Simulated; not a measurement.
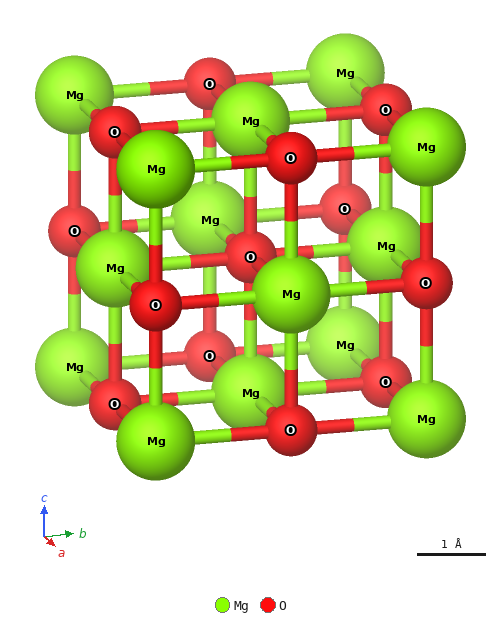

**Figure 1.** The input geometry (ball-and-stick view of the cell 4 times as large as that of the calculation, set on its symmetry axes, seen slightly off an axis).

Single-point calculation of MgO

System: MgO (Fm-3m, 2 atoms in the cell).
Method: DFT, HSE06, plane waves, PAW, no spin polarisation (unnamed code).

The structure was built on a prototype by a generator. The run did not end well. The geometry comes from this level: r2SCAN.

**Input**
```yaml
crystal:
  lattice:
    - [0.0, 2.1021674158, 2.1021674158]
    - [2.1021674158, 0.0, 2.1021674158]
    - [2.1021674158, 2.1021674158, 0.0]
  atoms:
    - { symbol: Mg, position: [0.0, 0.0, 0.0] }
    - { symbol: O, position: [0.5, 0.5, 0.5] }
kpoints:
  mp_grid: { grid: [6, 6, 6] }
hamiltonian:
  xc: hse06
scf:
  occupations: { method: fixed }
  n_extra_bands: 4
  max_iter: 71
output:
  forces: true
  stress: true
  eigenvalues: true
basis:
  ecutwfc: 80
```

Launched with:
```bash
dft run input.yaml --threads 4 --pin off --max-ram 3686MiB --backend cpu --events-out ev --progress --plain --runs-dir out
```

**Log**
```
Warning: basis.ecutwfc = 80 eV is below the records' recommended 420 eV, and the density's cutoff is lower with it unless basis.ecutrho_ratio is high enough to keep the records' density cutoff: compare with a run at a higher cutoff
Warning: output.stress: scf.convergence.dr2_threshold = 1e-7 eV (the SCF's general default) is looser than the 2e-10 eV advised for a printed stress (1e-10 eV for each atom of the cell: 2). What an SCF threshold leaves in a stress goes as its square root, and in the free energy as the threshold itself, and one threshold admits the most on a small cell: of the crystals measured, under no hybrid functional and no lock of the moments, on runs that ended without the residual-converged pass, on stresses that held no estimate of that error, the worst erred by over 100 MPa in a component at 1e-7 eV an atom and by under 5 at 1e-10. Set scf.convergence.dr2_threshold to 2e-10 eV or tighter. The threshold is an SCF's pass mark: one that does not reach it within its budget of iterations ends unconverged, or closes short of it on a stop that the run arms, and scf.convergence.dr2_threshold's page says what that costs each kind of run
Warning: output.stress: scf.exx.energy_threshold = 1e-6 eV is looser than the 2e-8 eV advised for a stress under a hybrid functional (1e-8 eV for each atom of the cell: 2). Every SCF of the exchange loop can meet its threshold on dr2 while the loop round them stops early: no threshold on dr2 bounds what that leaves in the stress. Set scf.exx.energy_threshold to 2e-8 eV or tighter. The threshold is the loop's pass mark: a loop that does not reach it within its budget of cycles ends unconverged, and scf.exx.energy_threshold's page has the law
scf.n_extra_bands = 4 over 8 filled bands (N_el = 16.0): the run solves 12 bands
Engine: dft, x86_64-unknown-linux-gnu
Pseudopotentials: kind: paw
Pseudopotential: Mg, paw, valence charge 10, recommended cutoff 420 eV (normal), Mg.paw
Pseudopotential: O, paw, valence charge 6, recommended cutoff 420 eV (normal), O.paw
Functional definition: HSE06
  parameter a = 0.25
  parameter omega = 0.11/bohr
  exchange = pbe_x - a*pbe_x_sr(omega) + a*exact_x_sr(omega)
  correlation = pbe_c
davidson cushion auto → on  (no smearing: the cushion is to keep the highest requested band from converging to the state above it; pin scf.eigensolver.cushion to override)
Crystal: 2 atoms, lattice volume = 18.579 Å³
Basis set: ecut = 80 eV, 27 PW (Γ), exchange–correlation on 18×18×18 points (8 copies of the dense FFT grid, shifted against one another)
Bands: 12, of which v1, the nominal top of the filled ones, is band 8 counted from 1 (7 counted from 0)
Symmetry: 48 space group operations
Space group: Fm-3m (ITA 225), of the structure as read, at distance tolerance 2.6e-5 Å
k-points: 16 of 216
Non-local potential: Mg, projectors of the file, l = 0: 3, l = 1: 2, l = 2: 1
Non-local potential: O, projectors of the file, l = 0: 2, l = 1: 2, l = 2: 1
PAW form: soft (Blöchl's): semilocal exchange-correlation on the pseudo side does not see the compensation charge
PAW frozen core: Mg, regenerated for the run's functional, and the local potential with it (the file was generated under x = pbe(κ = 0.804, μ = 0.2195149727645171), c = pbe(β = 0.06672455060314922))
PAW frozen core: O, regenerated for the run's functional, and the local potential with it (the file was generated under x = pbe(κ = 0.804, μ = 0.2195149727645171), c = pbe(β = 0.06672455060314922))
PAW one-centre angular grid: Mg, 110 points (default); XC on 96 Gauss nodes
PAW one-centre angular grid: O, 110 points (default); XC on 96 Gauss nodes
Initial density: superposition of atomic densities (neutral atoms: chi_scale 0, normalization atom), corrected by the library's trained network
Initial wavefunctions: pseudopotential atomic-orbital guess
Functional: x = pbe(κ = 0.804, μ = 0.2195149727645171), c = pbe(β = 0.06672455060314922), warm-up for x = pbe(κ = 0.804, μ = 0.2195149727645171) + 0.25 (exact − pbe) at short range (hse, ω = 0.20786987370883472 Å⁻¹), c = pbe(β = 0.06672455060314922); HSE06 as pw.x's `hse` composes it (authors' and Libxc's form: `xc: wpbeh`)
SCF iter   1: F=—  HF=-2244.342010 eV  |F-HF|=—  |Δ(HF+E_count)|=         —  Δρ=1.28e0  dr2=1.39e2  ethr=1.77e-3  ⟨swp⟩=3.5  Hψ=751  notcnv=0  trunc=3  reapply=1
preconditioner: auto → none  [insulator: Δε(μ)=0.000 eV  Ē_g=20.959 eV  n_scr=8 (ndim 8)  ℏωp=32.2 eV  f_vac=0.209]
SCF iter   2: F=—  HF=-2124.495239 eV  |F-HF|=—  |Δ(HF+E_count)|=    1.20e2  Δρ=5.50e-1  dr2=2.45e1  ethr=1.77e-3  ⟨swp⟩=3.2  Hψ=520  notcnv=0  trunc=7
SCF iter   3: F=—  HF=-2095.874794 eV  |F-HF|=—  |Δ(HF+E_count)|=    2.86e1  Δρ=3.50e-2  dr2=1.11e-1  ethr=1.77e-3  ⟨swp⟩=2.9  Hψ=533  notcnv=0  trunc=10  reapply=2
iter 4 solved again at ethr=1.01e-5 eV; its pass at ethr=6.96e-4 eV (dr2=1.62e-3 eV) is discarded
SCF iter   4: F=—  HF=-2095.748651 eV  |F-HF|=—  |Δ(HF+E_count)|=   1.26e-1  Δρ=4.40e-3  dr2=1.62e-3  ethr=1.01e-5  ⟨swp⟩=2.0  Hψ=788  notcnv=0  trunc=11  reapply=2
SCF iter   5: F=—  HF=-2095.746813 eV  |F-HF|=—  |Δ(HF+E_count)|=   1.84e-3  Δρ=4.18e-4  dr2=8.44e-6  ethr=1.01e-5  ⟨swp⟩=2.1  Hψ=472  notcnv=0  trunc=6  reapply=2
SCF iter   6: F=-2095.746812 eV  HF=-2095.746812 eV  |F-HF|=1.23e-8  |Δ(HF+E_count)|=   1.10e-6  Δρ=2.09e-5  dr2=2.50e-8  ethr=5.28e-8  ⟨swp⟩=2.4  Hψ=494  notcnv=0  trunc=7  reapply=3
SCF 1 converged in 6 iterations: F = -2095.746812 eV  dr2 = 2.50e-8
  greatest PAW one-centre occupation: 2.070 electrons in one spin orbital (limit 2), on the Mg atom at site 0 (counted from 0), in its partial waves of l = 1
Initial density: handed on by an earlier stage of this run
Initial wavefunctions: those handed on with the density
Functional: x = pbe(κ = 0.804, μ = 0.2195149727645171) + 0.25 (exact − pbe) at short range (hse, ω = 0.20786987370883472 Å⁻¹), c = pbe(β = 0.06672455060314922); HSE06 as pw.x's `hse` composes it (authors' and Libxc's form: `xc: wpbeh`)
Exchange kernel: α = 0.2500, screened, ω = 0.2079 Å⁻¹, Wigner–Seitz truncation, v(0) = 1038.3380 eV·Å³, q-mesh 6×6×6, nearest image of the exchange supercell L = 17.84 Å, pair-density grid 8×8×8, without the augmentation charges, whose exchange is taken in its separable form by FFT convolution over the k-point mesh (Mg's pseudopotential file needs a higher basis.ecutwfc for an estimate to size it by: one that folds nothing), smooth part of the exact exchange by density-matrix convolution
Frozen-core exchange: fock
iter 1 solved again at ethr=1.58e-5 eV; its pass at ethr=1.00e-1 eV (dr2=2.53e-3 eV) is discarded
SCF iter   1: F=—  HF=-2091.805425 eV  |F-HF|=—  |Δ(HF+E_count)|=         —  Δρ=5.76e-3  dr2=2.83e-3  ethr=1.58e-5  ⟨swp⟩=2.6  Hψ=861  notcnv=0  trunc=6  reapply=3
preconditioner: auto → none  [insulator: Δε(μ)=0.000 eV  Ē_g=16.394 eV  n_scr=8 (ndim 8)  ℏωp=21.4 eV  f_vac=0.011]
SCF iter   2: F=—  HF=-2091.807082 eV  |F-HF|=—  |Δ(HF+E_count)|=   1.66e-3  Δρ=3.09e-3  dr2=7.48e-4  ethr=1.58e-5  ⟨swp⟩=2.1  Hψ=453  notcnv=0  trunc=14  reapply=1
SCF iter   3: F=—  HF=-2091.806462 eV  |F-HF|=—  |Δ(HF+E_count)|=   6.20e-4  Δρ=2.43e-4  dr2=1.48e-5  ethr=4.66e-6  ⟨swp⟩=2.1  Hψ=487  notcnv=0  trunc=6  reapply=3
SCF iter   4: F=-2091.806483 eV  HF=-2091.806456 eV  |F-HF|=2.66e-5  |Δ(HF+E_count)|=   5.58e-6  Δρ=2.97e-5  dr2=1.25e-7  ethr=7.83e-8  ⟨swp⟩=2.4  Hψ=517  notcnv=0  trunc=3  reapply=4
SCF 2 stopped early in 4 iterations: F = -2091.806483 eV  dr2 = 1.25e-7
  greatest PAW one-centre occupation: 2.085 electrons in one spin orbital (limit 2), on the Mg atom at site 0 (counted from 0), in its partial waves of l = 1
hybrid outer 1: dexx = +3.347e-3 eV, tail = 2.16e-5 eV
Exchange kernel: α = 0.2500, screened, ω = 0.2079 Å⁻¹, Wigner–Seitz truncation, v(0) = 1038.3380 eV·Å³, q-mesh 6×6×6, nearest image of the exchange supercell L = 17.84 Å, pair-density grid 8×8×8, without the augmentation charges, whose exchange is taken in its separable form by FFT convolution over the k-point mesh (Mg's pseudopotential file needs a higher basis.ecutwfc for an estimate to size it by: one that folds nothing), smooth part of the exact exchange by density-matrix convolution
Frozen-core exchange: fock
SCF iter   1: F=—  HF=-2091.806095 eV  |F-HF|=—  |Δ(HF+E_count)|=         —  Δρ=5.56e-5  dr2=5.28e-7  ethr=6.75e-7  ⟨swp⟩=2.4  Hψ=503  notcnv=0  trunc=17  reapply=3
preconditioner: auto → none  [insulator: Δε(μ)=0.000 eV  Ē_g=16.402 eV  n_scr=8 (ndim 8)  ℏωp=21.4 eV  f_vac=0.011]
SCF iter   2: F=—  HF=-2091.806095 eV  |F-HF|=—  |Δ(HF+E_count)|=   1.57e-7  Δρ=2.41e-5  dr2=8.25e-8  ethr=3.17e-9  ⟨swp⟩=2.4  Hψ=471  notcnv=0  trunc=1  reapply=1
SCF iter   3: F=-2091.806095 eV  HF=-2091.806095 eV  |F-HF|=1.81e-9  |Δ(HF+E_count)|=   4.47e-8  Δρ=3.46e-6  dr2=2.52e-9  ethr=5.13e-10  ⟨swp⟩=2.6  Hψ=470  notcnv=0  trunc=4  reapply=1
SCF 3 converged in 3 iterations: F = -2091.806095 eV  dr2 = 2.52e-9
  Residual-converged pass: ⟨swp⟩=1.3  Hψ=265  notcnv=0  max |occ|·‖R‖ = 2.1e-6 eV (tolerance 2.4e-6 eV)  dr2=2.52e-9  dr2_onsite=1.56e-10  max |Δocc| = 0.0e0
hybrid outer 2: dexx = +4.178e-7 eV, tail = 1.38e-8 eV, Δε = 7.33e-3 eV (about 1.87e-4 eV left of the loop's levels)
Exchange kernel: α = 0.2500, screened, ω = 0.2079 Å⁻¹, Wigner–Seitz truncation, v(0) = 1038.3380 eV·Å³, q-mesh 6×6×6, nearest image of the exchange supercell L = 17.84 Å, pair-density grid 8×8×8, without the augmentation charges, whose exchange is taken in its separable form by FFT convolution over the k-point mesh (Mg's pseudopotential file needs a higher basis.ecutwfc for an estimate to size it by: one that folds nothing), smooth part of the exact exchange by density-matrix convolution
Frozen-core exchange: fock
SCF iter   1: F=—  HF=-2091.806095 eV  |F-HF|=—  |Δ(HF+E_count)|=         —  Δρ=1.97e-6  dr2=8.45e-10  ethr=8.33e-10  ⟨swp⟩=2.2  Hψ=445  notcnv=0  trunc=8
preconditioner: auto → none  [insulator: Δε(μ)=0.000 eV  Ē_g=16.401 eV  n_scr=8 (ndim 8)  ℏωp=21.4 eV  f_vac=0.011]
SCF iter   2: F=-2091.806095 eV  HF=-2091.806095 eV  |F-HF|=3.91e-11  |Δ(HF+E_count)|=  9.55e-11  Δρ=6.33e-7  dr2=6.41e-11  ethr=5.11e-12  ⟨swp⟩=2.6  Hψ=471  notcnv=0  trunc=1  reapply=1
SCF 4 converged in 2 iterations: F = -2091.806095 eV  dr2 = 6.41e-11
  Residual-converged pass: ⟨swp⟩=1.1  Hψ=257  notcnv=0  max |occ|·‖R‖ = 1.8e-6 eV (tolerance 2.4e-6 eV)  dr2=6.40e-11  dr2_onsite=1.24e-11  max |Δocc| = 0.0e0
```

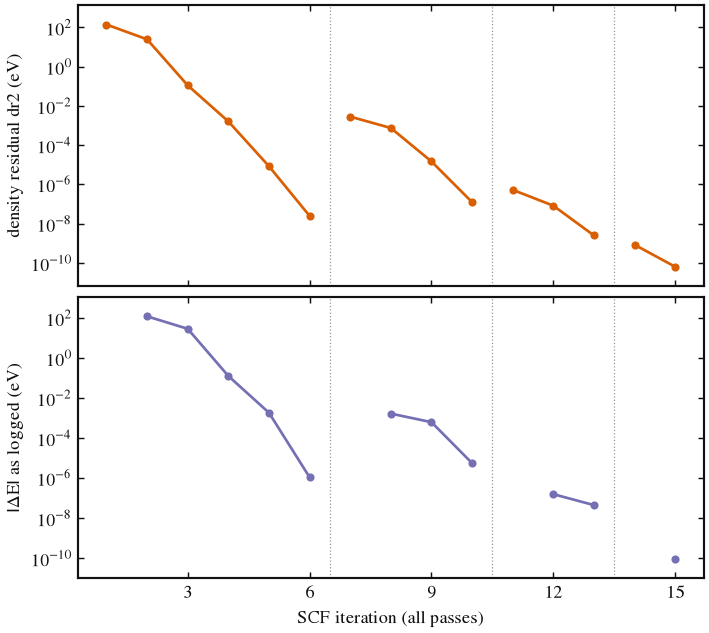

**Figure 2.** Convergence of the self-consistent field: density residual dr2 and size of the energy change against the SCF iteration. The run starts with a semilocal functional; after that each stretch between dotted lines is one SCF of the hybrid functional between two exact rebuilds of the exchange operator by the outer loop. Early passes are stopped at a loose threshold. The passes take 6, 4, 3 and 2 iterations. In the last pass it has too few points to show a trend.

```
hybrid outer 3: dexx = +4.040e-10 eV, tail = 1.59e-10 eV, Δε = 1.54e-4 eV (about 2.12e-5 eV left of the loop's levels), ΔF = 6.26e-30 eV/Å (tail 2.35e-30)
Step failed. What follows is not a result of the run: it is the report of the last solve that finished, which converged after 2 SCF iterations.
Free energy (F): -2091.806095 eV
Frozen-core exchange: fock
Harris-Foulkes:  -2091.806095 eV  (|F-HF|=3.91e-11)
Internal energy: -2091.806095 eV  (E = F + TS)
E sigma→0 (E₀):  -2091.806095 eV
Fermi energy:    14.653557 eV
--- Per-component energies (eV) ---
  E_band       = -371.440114
  E_kinetic    = 407.909909
  E_local      = -879.553653  (includes V_loc(G=0)·N_el)
  E_nonlocal   = 38.850351
  E_hartree    = 191.093512
  E_xc         = -123.281948
  E_vxc        = -157.656008  (∫ρ·V_xc dr)
  E_exx        = -42.520519  (= α·E_x^exact, valence–valence)
  E_paw        = -392.745896  (= ΣΔE_a)
  E_vpaw       = -78.376690  (= ΣTr[D̂ρ^β])
  E_aug_tail   = 0.240130  (compensation charges beyond the density's cutoff)
  E_ewald      = -1291.736425
  E_core_change = -0.061541  (= ΣΔE_core)
  E_smearing   = -0.000000  (= −TS)
  E_closure    = -0.000014  (closes the sum)
  Σ components = -2091.806095   (vs F -2091.806095, Δ=0.00e0)
--- Forces (eV/Å), atoms counted from 1 ---
  atom   1  Mg     0.00000000    -0.00000000     0.00000000
  atom   2  O      0.00000000    -0.00000000     0.00000000
  max |Σ_I F_I| component: 1.05e-29 eV/Å
The stress of this solve lacks the exact exchange's share and is left out.
--- Band table (eV; the first three rows and the last of 16) ---
  k-point 0: bands = ["-105.6819", "-24.3411", "-24.3411", "-24.3411", "-17.3278", "8.8696", "14.6536", "14.6536", "14.6536", "27.1826"]
  k-point 1: bands = ["-100.3208", "-19.0752", "-19.0752", "-17.7752", "0.8788", "9.4312", "14.5706", "14.5706", "16.9508", "26.7866"]
  k-point 2: bands = ["-113.4103", "-43.4526", "-43.4526", "-34.7821", "-19.2485", "4.2117", "10.6091", "10.6091", "16.1396", "24.2663"]
  k-point 15: bands = ["-109.2319", "-36.2988", "-28.4128", "-20.5952", "-18.0450", "4.8092", "7.6588", "8.2162", "19.2348", "23.9341"]
End of that report.
Error: refused after 3 iterations: little_group_invariance = 1.91e0 (threshold 2.00e-3); the orbitals of its last iteration put 2.09e0 electrons in one spin orbital (not within the limit of 2 on a converged state, `one_centre_occupation`), on the Mg atom at site 0 (counted from 0), in its partial waves of l = 1; the state that met every other criterion of the hybrid outer loop has lost the crystal's symmetry and is not regaining it fast enough for `scf.exx.max_outer_iter` (outer cycles, not inner-SCF steps): its density is symmetrised and its orbitals are not, so the free energy is of no one state; if a degenerate level that holds electrons is cut: where the band window ends inside it, raise `scf.n_extra_bands` until the highest computed band is empty at every k; where fixed occupations fill part of it, smear them narrowly where the deck admits it (`scf.occupations`), or, where the builds take density-matrix convolution, try `scf.exx.build: pair_densities`; where an end of `scf.occupations.excite` names one of its bands under `track: index`, the default, follow that band by overlap (`track: overlap`, without `output.orbitals`, which is refused beside it; its level then gives or takes the electron as a whole, another state than one band's; `scf.occupations.excite` in the input reference says beside which sections a followed level is checked further or refused); where a followed end holds only part of it, see the item 'How to tell that a run has followed part of its level' there — no outer budget repairs a level cut by the band count, by fixed occupations or by an end of `scf.occupations.excite` typed by index, save of an unpolarized or collinear single point or relaxation by density-matrix convolution that can reorder its bands at such a level and had no cycle left for it (`scf.exx.build`); if the run started from another geometry's orbitals, raise `scf.exx.max_outer_iter` or, where the deck sets the start, start it from the density alone (`checkpoint.read` of a state saved without orbitals); otherwise, raise `basis.ecutwfc` if the run warned that it is below the recommended cutoff, or, on norm-conserving pseudopotentials with `scf.exx.ecutfock_ratio` under 4 or left out, try 4; failing these, re-run with `crystal.symmetry.detect: false`, without `crystal.symmetry.time_reversal: true`, on a non-collinear deck whose state breaks time reversal, with `crystal.symmetry.time_reversal: false` beside it (there exact exchange or a DFT+U term alone can polarise the run; a magnetic state wants starting moments), where the deck allows it; budget in force: 80 counted outer cycle(s) (`scf.exx.max_outer_iter`; if not set, `scf.max_iter` or the default of the kind of loop, and less in two kinds of first loop)
```

**What the run reported**

```csv
quantity,value
outcome,not converged
space group (tolerance 0.01 Å),Fm-3m (225)
hardware,"4 threads of an x86-64 CPU, shared host"
wall time,5.3 s (CPU time 4.9 s)
peak memory,0.33 GiB
```

**Diagnosis**

Some settings of this run were drawn to be unusual or wrong. The run did not converge. Its last values are not results. Notes on the run: the cutoff is below the recommended one; the semilocal start is metallic; the exchange loop's threshold is looser than advised for the stress; the SCF threshold is looser than advised for the printed stress.
